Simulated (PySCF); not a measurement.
# CH6AsNSi2: NMR shielding calculation

System: CH6AsNSi2.
Method: GIAO PBE0/pcSseg-1 NMR shielding, non-relativistic, gas phase (PySCF 2.14.0).

The geometry comes from this level: GFN2-xTB. Figures and captions count atoms from 1; the log counts them from 0 in places.

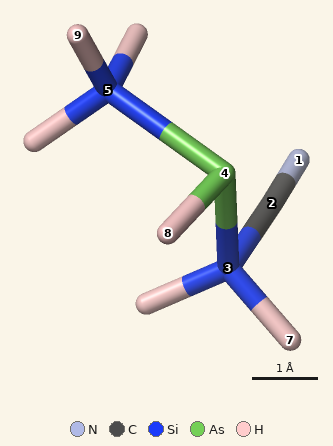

**Figure 1.** The structure (stick view, seen at a tilt; atoms are numbered from 1 in the order of the input).

### Key numbers

- outcome: converged
- total energy: −2910.428764 hartree
- HOMO: −7.99 eV
- LUMO: −0.86 eV
- dipole moment: 3.98 D
- isotropic shielding, N: −103.2 ppm
- isotropic shielding, C: 63.9 ppm
- isotropic shielding, Si: 421.0 to 431.0 ppm
- isotropic shielding, As: 2062.6 ppm
- isotropic shielding, H: 26.9 to 30.3 ppm
- hardware: 1 CPU thread, shared host
- wall time: 18 s
- peak memory: 0.69 GiB

### Remarks

Spin–orbit coupling is left out, which matters for the heavy atoms.

### Input file
```
{"job": {"kind": "nmr", "xc": "PBE0", "basis": "pcSseg-1"}, "charge": 0, "multiplicity": 1}
N     -2.035166     2.491656     0.058696
C     -1.879393     1.356721     0.027731
Si    -1.523355    -0.475573    -0.081655
As     0.386937    -0.634708    -1.395224
Si     1.896470     0.183228     0.181714
H     -1.459989    -0.913079     1.322913
H     -2.721520    -1.058713    -0.705684
H      0.604781    -2.073358    -0.994122
H      3.266784    -0.087680    -0.270519
H      1.747857    -0.418290     1.515549
H      1.722018     1.632466     0.314638
```

The first line tells a small driver script what to run in PySCF; the rest is the geometry in Å.

Launch command:
```bash
OMP_NUM_THREADS=1 python <driver script> task.json out
```

### Log
```
coarse grid: 45288 points
cycle   1  E = -2910.3815020643  dE = -6.037e-01  |g| = 7.457e-01  |ddm| = 3.177e+00
cycle   2  E = -2910.2834091946  dE =  9.809e-02  |g| = 8.720e-01  |ddm| = 8.277e-01
cycle   3  E = -2910.3883826200  dE = -1.050e-01  |g| = 4.350e-01  |ddm| = 7.237e-01
cycle   4  E = -2910.4283662719  dE = -3.998e-02  |g| = 5.606e-02  |ddm| = 2.350e-01
cycle   5  E = -2910.4287489038  dE = -3.826e-04  |g| = 9.865e-03  |ddm| = 5.187e-02
cycle   6  E = -2910.4287694841  dE = -2.058e-05  |g| = 2.834e-03  |ddm| = 1.786e-02
cycle   7  E = -2910.4287720976  dE = -2.613e-06  |g| = 7.018e-04  |ddm| = 5.210e-03
final grid: 91360 points
cycle   8  E = -2910.4287637144  dE =  4.431e-08  |g| = 8.987e-04  |ddm| = 1.836e-03
cycle   9  E = -2910.4287632956  dE =  4.188e-07  |g| = 1.675e-03  |ddm| = 1.929e-03
cycle  10  E = -2910.4287638967  dE = -6.012e-07  |g| = 3.309e-04  |ddm| = 1.073e-03
cycle  11  E = -2910.4287639252  dE = -2.846e-08  |g| = 2.458e-05  |ddm| = 3.087e-04
cycle  12  E = -2910.4287639253  dE = -1.000e-10  |g| = 3.214e-06  |ddm| = 2.930e-05
```

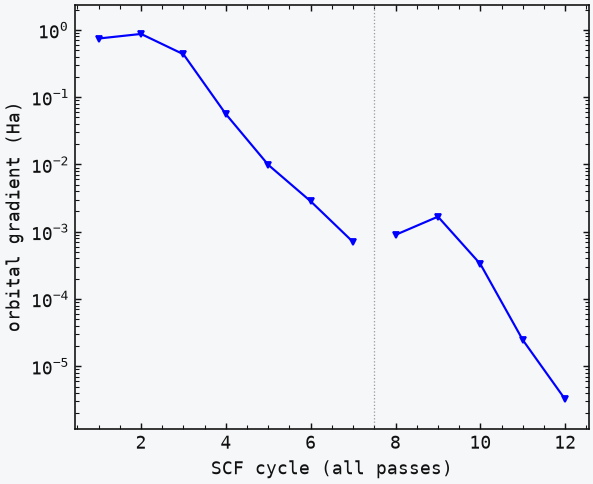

**Figure 2.** Convergence of the self-consistent field: orbital gradient against the SCF cycle. The dotted line marks the change from a coarse to the final integration grid. The first 7 cycles use a coarse grid, the final grid takes over at cycle 8, and the field converges after 12 cycles in all.

```
converged SCF energy = -2910.4287639253

GIAO shielding tensors (ppm)
atom      isotropic    diamagn.    paramagn.     s11        s22        s33       span
  0 N     -103.192     337.470    -440.662   -302.583   -297.632    290.639    593.222
  1 C       63.894     263.629    -199.736    -52.049    -45.477    289.207    341.256
  2 Si     420.992     879.086    -458.095    379.505    412.696    470.774     91.269
  3 As    2062.575    2880.351    -817.776   1925.567   1995.634   2266.524    340.957
  4 Si     430.952     880.012    -449.059    397.638    425.594    469.625     71.987
  5 H       26.913      28.325      -1.412     23.284     24.628     32.829      9.544
  6 H       26.896      26.945      -0.049     22.996     24.411     33.282     10.285
  7 H       30.343      29.904       0.439     22.685     24.103     44.240     21.555
  8 H       27.412      28.544      -1.132     23.167     24.892     34.177     11.011
  9 H       27.386      29.163      -1.777     23.196     25.250     33.712     10.516
 10 H       27.358      29.647      -2.290     23.374     25.481     33.217      9.843
```

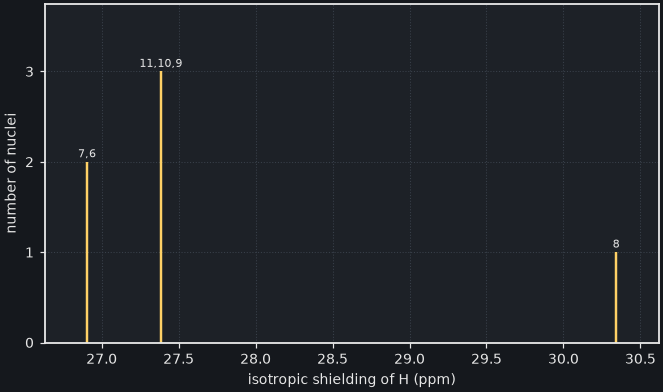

**Figure 3.** Isotropic shieldings of the hydrogen nuclei in this fixed geometry, labelled by atom number; shielding grows to the right, so chemical shift grows to the left. The least shielded is H7 (26.9 ppm), the most shielded H8 (30.3 ppm).

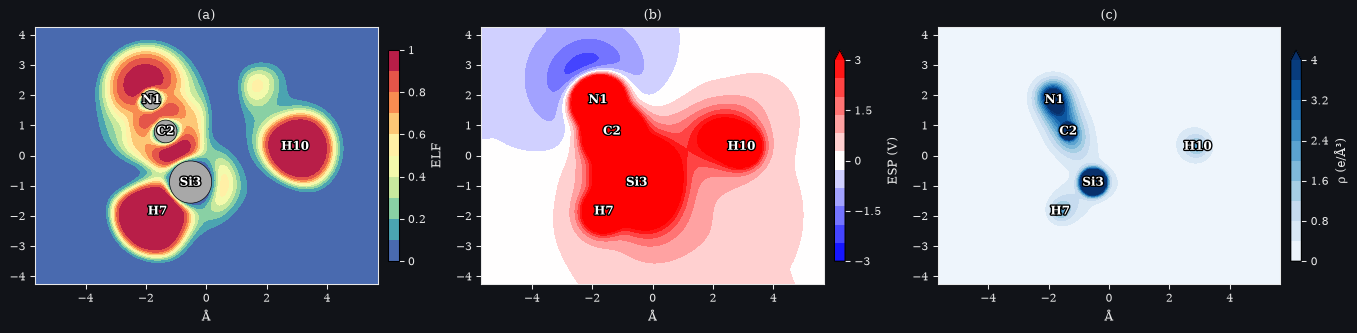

**Figure 4.** (a) electron localisation function; (b) electrostatic potential; (c) total electron density on the plane of atoms C2, Si3 and H7. Grey discs, where drawn, cover atomic cores. Atoms in the plane: N, C, Si and H. C–Si (1.87 Å): ρ at the midpoint is about 0.88 e/Å³; the ELF peaks at about 1 between the atoms, which marks localised, shared-pair bonding.

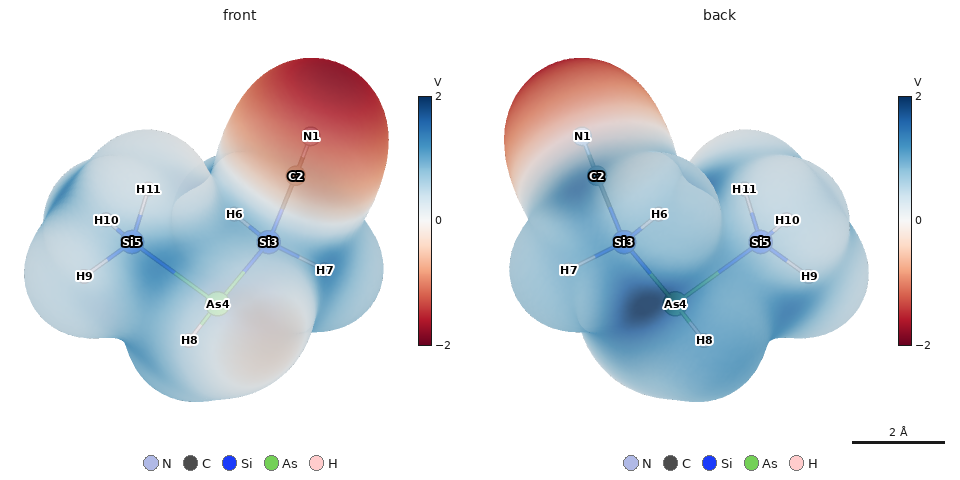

**Figure 5.** The molecular electrostatic potential painted on the density surface at 0.002 e/bohr³, seen at a tilt and from behind; the colour scale runs from red (negative) to blue (positive). Its dipole moment is 3.98 D.

Hardware: one thread of Arm Neoverse V2. The machine was shared with other jobs.
